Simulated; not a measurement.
# Run report: InH4ClO2, geometry relaxation

- system: InH4ClO2
- method: RKS BLYP-D4/def2-SVP

The input holds or restrains some coordinates. It belongs to a series of runs on one base structure; here: pulled along the bonds that form and break, towards end A. Figures and captions count atoms from 1; the log counts them from 0 in places.

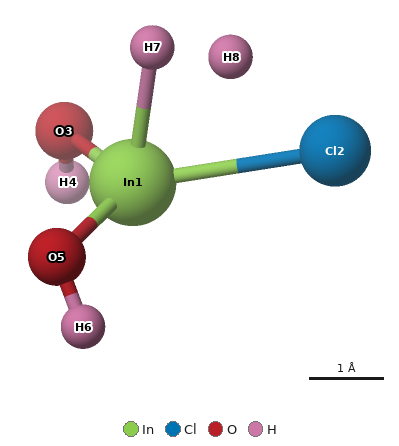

**Figure 1.** The input geometry (ball-and-stick view, seen at a tilt; atoms are numbered from 1 in the order of the input). Sticks mark near contacts. Bond lengths as drawn: Cl–In 2.79 Å, H–In 2.07 Å, H–O 1.01 Å and In–O 1.99 Å.

The input:
```yaml
crystal:
  periodic: [false, false, false]
  atoms:
    - { symbol: In, position_ang: [0.0, 0.0, 0.0] }
    - { symbol: Cl, position_ang: [0.0, 0.0, 2.79] }
    - { symbol: O, position_ang: [1.7233, 0.0, -0.995] }
    - { symbol: H, position_ang: [2.0232, -0.9519, -1.1499] }
    - { symbol: O, position_ang: [-1.7233, 0.0, -0.995] }
    - { symbol: H, position_ang: [-2.233, -0.8467, -0.7865] }
    - { symbol: H, position_ang: [0.0928, 1.9622, 0.6527] }
    - { symbol: H, position_ang: [0.0775, 1.6395, 1.6684] }
basis:
  gaussian: { orbitals: def2-SVP }
hamiltonian:
  xc: blyp
  dispersion: d4
relax:
  f_tol: 0.15
  max_steps: 25
  restrain:
    - { distance: [0, 6], at: 2.97, k: 30.0 }
    - { distance: [7, 1], at: 2.57, k: 30.0 }
    - { distance: [0, 1], at: 2.44, k: 30.0 }
    - { distance: [7, 6], at: 0.66, k: 30.0 }
```

Hardware: 2 threads of Arm Neoverse V1, 24 GiB of memory available, shared host.

Run as:
```bash
dft run input.yaml --threads 2 --pin off --max-ram 3072MiB --backend cpu --events-out ev --progress --plain --runs-dir out
```

What the program printed:
```
The last accepted step is kept in [file] (removed where the run ends without a failure and the disk answers)
Engine: dft, aarch64-unknown-linux-gnu
Functional definition: BLYP
  parameter beta = 0.0042
  parameter a = 0.04918
  parameter b = 0.132
  parameter c = 0.2533
  parameter d = 0.349
  exchange = b88_x(beta = beta)
  correlation = lyp_c(a = a, b = b, c = c, d = d)
1029 factors; their error is unknown
mean field evaluation 1: about -21830.8039 eV, gradient 8.8e1 eV
mean field evaluation 2: about -21634.8062 eV, gradient 2.5e2 eV
mean field evaluation 4: about -21842.2103 eV, gradient 3.3e1 eV
mean field evaluation 8: about -21845.8283 eV, gradient 7.8e-1 eV
mean field evaluation 16: about -21845.8034 eV, gradient 2.0e-3 eV
mean field -21845.80343025 eV, -802.8184684443 hartree, gradient 1.6e-5 eV, S^2 0.000000; 0 other end points of the search recorded, 0 dependent functions left out
the calculation of the forces begins
reference -21845.80380675 eV, -802.8184822803 hartree; 29, 29 occupied and 63, 63 virtual orbitals, 1029 factors
relax step   1: F+E_penalty+E_count = -21846.13058729 eV  Δ(F+E_penalty+E_count) = +0.000e0 eV  max|allowed force component| = 2.389e0 eV/Å  E_restraint = 21.54006973 eV  max|allowed force component, restraints' pulls added| = 2.550e1 eV/Å  Δτ_max = 0.0000 Å  (30 SCF iters, accepted)
  distance In 0 - H 6 = 2.0700 Å
  distance H 7 - Cl 1 = 1.9880 Å
  distance In 0 - Cl 1 = 2.7900 Å
  distance H 7 - H 6 = 1.0658 Å
these checks for a lower state are left out or cut short: starts, cluster_reference, orbital_swaps, neighbouring_geometries, increment
1029 factors; their error is unknown
mean field -21846.53847913 eV, -802.8454809922 hartree, gradient 1.5e-5 eV, S^2 0.000000; 0 other end points of the search recorded, 0 dependent functions left out
[... from here on the field's lines of each further geometry are left out, up to the last ...]
relax step   2: F+E_penalty+E_count = -21846.84469778 eV  Δ(F+E_penalty+E_count) = -7.141e-1 eV  max|allowed force component| = 1.728e0 eV/Å  E_restraint = 8.68703298 eV  max|allowed force component, restraints' pulls added| = 1.609e1 eV/Å  Δτ_max = 0.1949 Å  (36 SCF iters, accepted)
relax step   3: F+E_penalty+E_count = -21847.12908169 eV  Δ(F+E_penalty+E_count) = -2.844e-1 eV  max|allowed force component| = 1.819e0 eV/Å  E_restraint = 1.54188078 eV  max|allowed force component, restraints' pulls added| = 7.797e0 eV/Å  Δτ_max = 0.1949 Å  (36 SCF iters, accepted)
relax step   4: F+E_penalty+E_count = -21847.37999979 eV  Δ(F+E_penalty+E_count) = -2.509e-1 eV  max|allowed force component| = 1.813e0 eV/Å  E_restraint = 0.06513331 eV  max|allowed force component, restraints' pulls added| = 1.431e0 eV/Å  Δτ_max = 0.1973 Å  (30 SCF iters, accepted)
relax step   5: F+E_penalty+E_count = -21847.41142918 eV  Δ(F+E_penalty+E_count) = -3.143e-2 eV  max|allowed force component| = 1.548e0 eV/Å  E_restraint = 0.05665036 eV  max|allowed force component, restraints' pulls added| = 1.221e0 eV/Å  Δτ_max = 0.1926 Å  (35 SCF iters, accepted)
relax step   6: F+E_penalty+E_count = -21847.49412357 eV  Δ(F+E_penalty+E_count) = -8.269e-2 eV  max|allowed force component| = 1.349e0 eV/Å  E_restraint = 0.06962593 eV  max|allowed force component, restraints' pulls added| = 4.010e-1 eV/Å  Δτ_max = 0.2000 Å  (33 SCF iters, accepted)
relax step   7: F+E_penalty+E_count = -21847.54890684 eV  Δ(F+E_penalty+E_count) = -5.478e-2 eV  max|allowed force component| = 1.330e0 eV/Å  E_restraint = 0.06614491 eV  max|allowed force component, restraints' pulls added| = 3.290e-1 eV/Å  Δτ_max = 0.1999 Å  (35 SCF iters, accepted)
relax step   8: F+E_penalty+E_count = -21847.58542025 eV  Δ(F+E_penalty+E_count) = -3.651e-2 eV  max|allowed force component| = 1.372e0 eV/Å  E_restraint = 0.06135041 eV  max|allowed force component, restraints' pulls added| = 2.607e-1 eV/Å  Δτ_max = 0.2000 Å  (34 SCF iters, accepted)
relax step   9: F+E_penalty+E_count = -21847.61628938 eV  Δ(F+E_penalty+E_count) = -3.087e-2 eV  max|allowed force component| = 1.375e0 eV/Å  E_restraint = 0.06158491 eV  max|allowed force component, restraints' pulls added| = 9.304e-2 eV/Å  Δτ_max = 0.2000 Å  (34 SCF iters, accepted)
relax step  10: F+E_penalty+E_count = -21847.46609431 eV  Δ(F+E_penalty+E_count) = +1.502e-1 eV  max|allowed force component| = 2.217e0 eV/Å  E_restraint = 0.06183109 eV  max|allowed force component, restraints' pulls added| = 2.217e0 eV/Å  Δτ_max = 0.1960 Å  (34 SCF iters, rejected (line search))
the calculation of the forces begins
reference -21847.31764763 eV, -802.8741149068 hartree; 29, 29 occupied and 63, 63 virtual orbitals, 1029 factors
relax step  11: F+E_penalty+E_count = -21847.61825894 eV  Δ(F+E_penalty+E_count) = -1.970e-3 eV  max|allowed force component| = 1.375e0 eV/Å  E_restraint = 0.06125698 eV  max|allowed force component, restraints' pulls added| = 4.421e-2 eV/Å  Δτ_max = 0.0286 Å  (28 SCF iters, accepted)
```

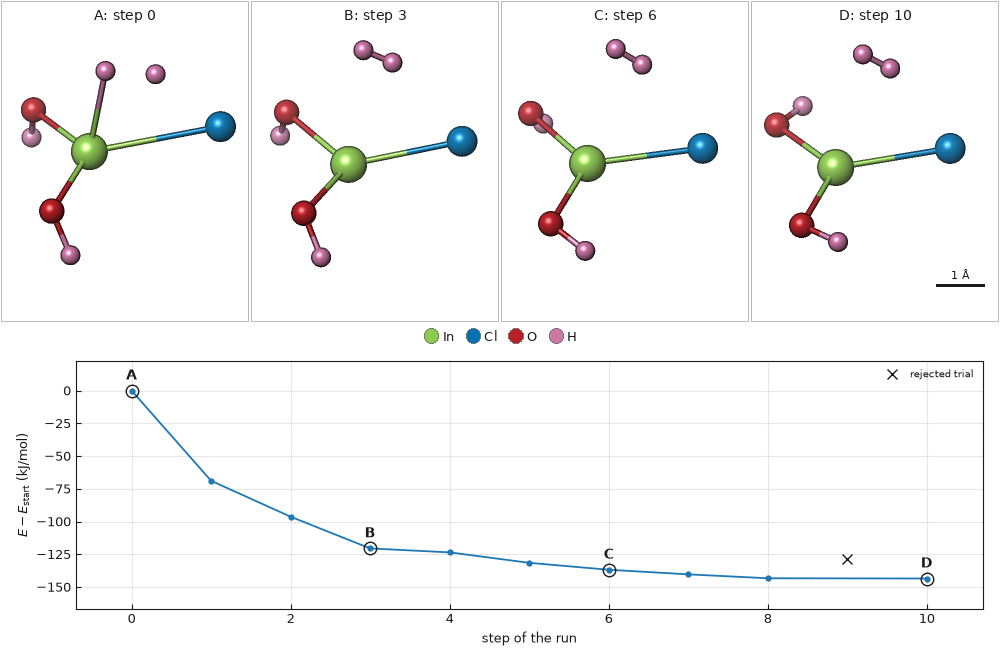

**Figure 2.** Frames of the restrained relaxation (ball-and-stick view, seen at a tilt) above the curves, on which the letters mark them (the first geometry is step 0 here and step 1 in the log).

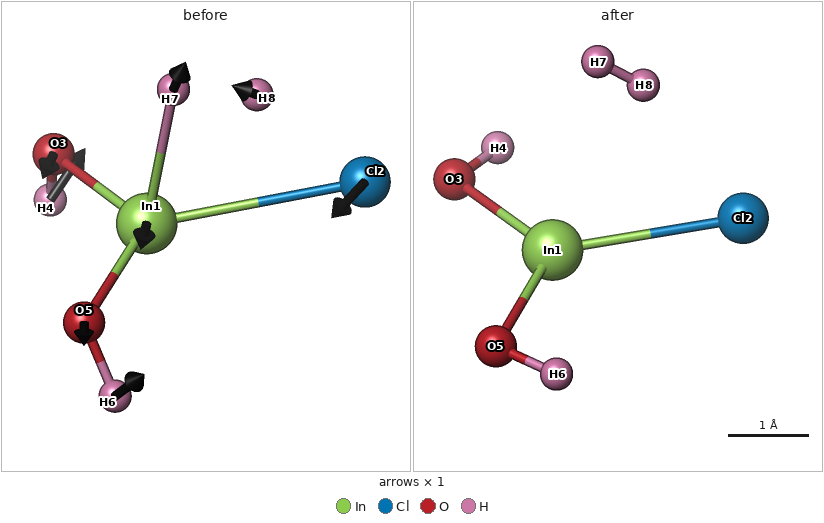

**Figure 3.** Before (left) and after (right) the restrained relaxation, at one scale (ball-and-stick view, seen at a tilt). The black arrows give the displacements, at true length. The energy falls by 143.5 kJ/mol in 10 geometry steps. The largest force component goes from 2.4 to 1.4 eV/Å. The line search rejected the trial step at point 9 (counted from 0) and went back. The atom that moves furthest after the best rigid fit is H4 (0.80 Å). Largest moves by element: H 0.80 Å, Cl 0.73 Å, In 0.41 Å, O 0.40 Å. Distances before and after: In1–H7 2.070 → 2.971 Å, In1–Cl2 2.790 → 2.429 Å, H7–H8 1.066 → 0.723 Å, O3–H4 1.010 → 0.980 Å. New bonds form: H7–H8 (1.07 → 0.72 Å). (Atoms are counted from 1 in the order of the input.)

```
  distance In 0 - H 6 = 2.9709 Å
  distance H 7 - Cl 1 = 2.5781 Å
  distance In 0 - Cl 1 = 2.4295 Å
  distance H 7 - H 6 = 0.7225 Å
1029 factors; their error is unknown
mean field -21847.31728471 eV, -802.8741015695 hartree, gradient 2.3e-5 eV, S^2 0.000000; 1 other end points of the search recorded, 0 dependent functions left out
the calculation of the forces begins
reference -21847.31764763 eV, -802.8741149068 hartree; 29, 29 occupied and 63, 63 virtual orbitals, 1029 factors
Total energy: -21847.61862186 eV, -802.8851755057 hartree
Atom 0 at    -0.018772    -0.384434    -0.142897 Å, force     0.002418    -0.026027     0.312458 eV/Å
Atom 1 at     0.067600    -0.534367     2.280393 Å, force    -0.007828    -0.205682    -0.232034 eV/Å
Atom 2 at     1.699271    -0.347206    -1.199544 Å, force    -0.038743    -0.027008    -0.039290 eV/Å
Atom 3 at     2.439373    -0.572543    -0.598227 Å, force     0.044209     0.019668     0.034412 eV/Å
Atom 4 at    -1.816348    -0.290413    -1.054424 Å, force    -0.016601    -0.001739     0.019716 eV/Å
Atom 5 at    -2.514241    -0.353825    -0.367088 Å, force     0.014177     0.003911    -0.024687 eV/Å
Atom 6 at     0.046450     2.403104     0.882664 Å, force    -0.028553     1.374680    -1.294139 eV/Å
Atom 7 at     0.057167     1.882784     1.383823 Å, force     0.030923    -1.137802     1.223563 eV/Å
Dipole moment:     0.008049    -0.035698     0.144368 e Å
```

Trajectory as extended XYZ (Å, eV, eV/Å), 11 frames, from step=1 to step=11:
```
8
Properties=species:S:1:pos:R:3:forces:R:3 step=1 energy=-21846.13059
In    0.0000    0.0000    0.0000    0.0415   0.0898   1.7056
Cl    0.0000    0.0000    2.7900   -0.0022   0.0095  -1.2300
O     1.7233    0.0000   -0.9950    1.0808  -1.3029  -0.3757
H     2.0232   -0.9519   -1.1499   -0.2975   1.1924   0.1704
O    -1.7233    0.0000   -0.9950   -1.3200  -1.2460   0.0403
H    -2.2330   -0.8467   -0.7865    0.4977   1.1057  -0.2421
H     0.0928    1.9622    0.6527   -0.0166  -0.1032   2.3209
H     0.0775    1.6395    1.6684    0.0162   0.2547  -2.3893
8
Properties=species:S:1:pos:R:3:forces:R:3 step=2 energy=-21846.84470
In   -0.0056   -0.1600    0.0404    0.1782   0.1847   1.7277
Cl   -0.0043   -0.0904    2.7546   -0.0295  -0.5621  -1.3702
O     1.7257   -0.0090   -0.9933    0.3235  -0.7681  -0.0169
H     2.0242   -0.9466   -1.1505   -0.0008   0.6569   0.0256
O    -1.7282   -0.0087   -0.9923   -0.5501  -0.7593   0.1286
H    -2.2337   -0.8420   -0.7885    0.0499   0.6200  -0.1675
H     0.0998    2.1137    0.7751   -0.0026  -0.0126   0.8580
H     0.0826    1.7462    1.5391    0.0315   0.6405  -1.1853
8
Properties=species:S:1:pos:R:3:forces:R:3 step=3 energy=-21847.12908
In   -0.0091   -0.3416    0.1111    0.2139   0.8651   0.8656
Cl   -0.0100   -0.2154    2.6770   -0.0260  -0.5550  -1.1746
O     1.7161   -0.0195   -0.9839   -0.4048  -0.5691   0.4252
H     2.0296   -0.9392   -1.1529    0.2579   0.2361  -0.1331
O    -1.7218   -0.0199   -0.9831    0.2809  -0.5649   0.4069
H    -2.2410   -0.8346   -0.7919   -0.3402   0.2207  -0.1471
H     0.1066    2.2658    0.8424    0.0554   1.1923  -1.8192
H     0.0902    1.9076    1.4659   -0.0372  -0.8252   1.5762
8
Properties=species:S:1:pos:R:3:forces:R:3 step=4 energy=-21847.38000
In   -0.0008   -0.3809    0.1383    0.0082   0.4715  -0.0340
Cl   -0.0137   -0.3313    2.5576   -0.0154  -0.3425  -0.2460
O     1.7102   -0.0692   -0.9407   -0.0572  -0.4321   0.1668
H     2.0860   -0.9526   -1.1702   -0.0050   0.2838   0.0288
O    -1.7021   -0.0840   -0.9625   -0.0348  -0.5582   0.2365
H    -2.3219   -0.8333   -0.7803    0.0921   0.3722  -0.0279
H     0.1099    2.4552    0.8980    0.0586   1.5058  -1.8125
H     0.0929    1.9992    1.4445   -0.0465  -1.3004   1.6884
8
Properties=species:S:1:pos:R:3:forces:R:3 step=5 energy=-21847.41143
In    0.0158   -0.3753    0.0738   -0.0135   0.3183   0.0783
Cl   -0.0122   -0.3627    2.4965   -0.0186  -0.3211  -0.2558
O     1.7439   -0.0871   -0.9674    0.0855  -0.4780   0.0597
H     2.1803   -0.9625   -1.1211   -0.1357   0.3955   0.0750
O    -1.6874   -0.1359   -1.0246   -1.0871  -1.2209   0.7420
H    -2.4156   -0.7431   -0.6382    1.1537   1.0989  -0.5843
H     0.0843    2.4735    0.9152    0.0889   1.3822  -1.5484
H     0.0514    1.9962    1.4505   -0.0731  -1.1750   1.4336
8
Properties=species:S:1:pos:R:3:forces:R:3 step=6 energy=-21847.49412
In    0.0060   -0.2148   -0.0452   -0.0558  -0.3629   0.1506
Cl   -0.0208   -0.4235    2.3773   -0.0200  -0.1580  -0.2827
O     1.8002   -0.1227   -1.0055   -0.1418   0.1210  -0.0197
H     2.2493   -0.9964   -1.0027   -0.1333   0.0536   0.1183
O    -1.7632   -0.2697   -1.0609   -0.0418  -0.1366   0.1851
H    -2.4700   -0.7134   -0.5282    0.3820   0.2679  -0.0732
H     0.0804    2.5603    1.0044    0.0123   1.3488  -1.0984
H     0.0786    1.9832    1.4455   -0.0016  -1.1338   1.0199
8
Properties=species:S:1:pos:R:3:forces:R:3 step=7 energy=-21847.54891
In   -0.0116   -0.2942   -0.0836   -0.0143  -0.0632   0.2985
Cl   -0.0135   -0.4600    2.3399   -0.0194  -0.2212  -0.2482
O     1.7508   -0.1070   -1.0642    0.1263  -0.3039   0.0013
H     2.3196   -0.8871   -0.8508   -0.1765   0.3290  -0.0028
O    -1.7830   -0.2864   -1.0659   -0.0615  -0.0755   0.1035
H    -2.4907   -0.6029   -0.4584    0.1403   0.1153  -0.0698
H     0.0961    2.4908    0.9427    0.0141   1.3303  -1.2020
H     0.0928    1.9499    1.4250   -0.0089  -1.1108   1.1195
8
Properties=species:S:1:pos:R:3:forces:R:3 step=8 energy=-21847.58542
In   -0.0152   -0.3535   -0.1089    0.0475   0.0144   0.3000
Cl    0.0086   -0.4954    2.3150   -0.0055  -0.2310  -0.2357
O     1.7099   -0.1763   -1.1466    0.1471  -0.2607   0.0806
H     2.3891   -0.7517   -0.7210   -0.1285   0.2317  -0.0733
O    -1.7902   -0.3295   -1.0688   -0.0120   0.0078   0.0177
H    -2.4966   -0.4438   -0.3984   -0.0522   0.0073  -0.0104
H     0.0830    2.4367    0.9061    0.0280   1.3724  -1.3040
H     0.0721    1.9166    1.4072   -0.0245  -1.1418   1.2251
8
Properties=species:S:1:pos:R:3:forces:R:3 step=9 energy=-21847.61629
In   -0.0168   -0.3715   -0.1504    0.0367  -0.0391   0.3317
Cl    0.0536   -0.5320    2.2727    0.0002  -0.2068  -0.2255
O     1.7070   -0.3313   -1.1992    0.0799  -0.0765   0.0666
H     2.4413   -0.5997   -0.6019   -0.0930   0.0756  -0.0680
O    -1.8193   -0.2800   -1.0478   -0.0387  -0.0029  -0.0216
H    -2.5121   -0.3815   -0.3602    0.0110   0.0131  -0.0128
H     0.0515    2.4114    0.8867   -0.0115   1.3749  -1.2793
H     0.0554    1.8876    1.3847    0.0154  -1.1384   1.2090
8
Properties=species:S:1:pos:R:3:forces:R:3 step=10 energy=-21847.46609 accepted=F
In   -0.0252   -0.4050   -0.1726   -0.0557  -0.0504   0.3232
Cl    0.0852   -0.5608    2.2505   -0.0037  -0.1867  -0.2243
O     1.6914   -0.4657   -1.2370    2.2169   0.1399   2.0833
H     2.4751   -0.4309   -0.5082   -2.1649  -0.1313  -2.0855
O    -1.8405   -0.2605   -1.0405   -0.0639  -0.0157   0.0151
H    -2.5286   -0.3146   -0.3412    0.0659   0.0037  -0.0428
H     0.0435    2.3787    0.8643   -0.0420   1.3577  -1.2842
H     0.0596    1.8619    1.3696    0.0473  -1.1172   1.2152
8
Properties=species:S:1:pos:R:3:forces:R:3 step=11 energy=-21847.61826
In   -0.0188   -0.3844   -0.1429    0.0024  -0.0260   0.3125
Cl    0.0676   -0.5344    2.2804   -0.0078  -0.2057  -0.2320
O     1.6993   -0.3472   -1.1995   -0.0387  -0.0270  -0.0393
H     2.4394   -0.5725   -0.5982    0.0442   0.0197   0.0344
O    -1.8163   -0.2904   -1.0544   -0.0166  -0.0017   0.0197
H    -2.5142   -0.3538   -0.3671    0.0142   0.0039  -0.0247
H     0.0464    2.4031    0.8827   -0.0286   1.3747  -1.2941
H     0.0572    1.8828    1.3838    0.0309  -1.1378   1.2236
```

Summary:

```json
{"quantity": "outcome", "value": "converged under the restraints of the input"}
{"quantity": "total energy", "value": "−21847.6186 eV"}
{"quantity": "mean-field energy", "value": "−21847.3176 eV"}
{"quantity": "largest force (length of the vector) at the end, held atoms and coordinates included", "value": "1.888 eV/Å"}
{"quantity": "wall time", "value": "19 s (CPU time 36 s)"}
{"quantity": "peak memory", "value": "0.13 GiB"}
```
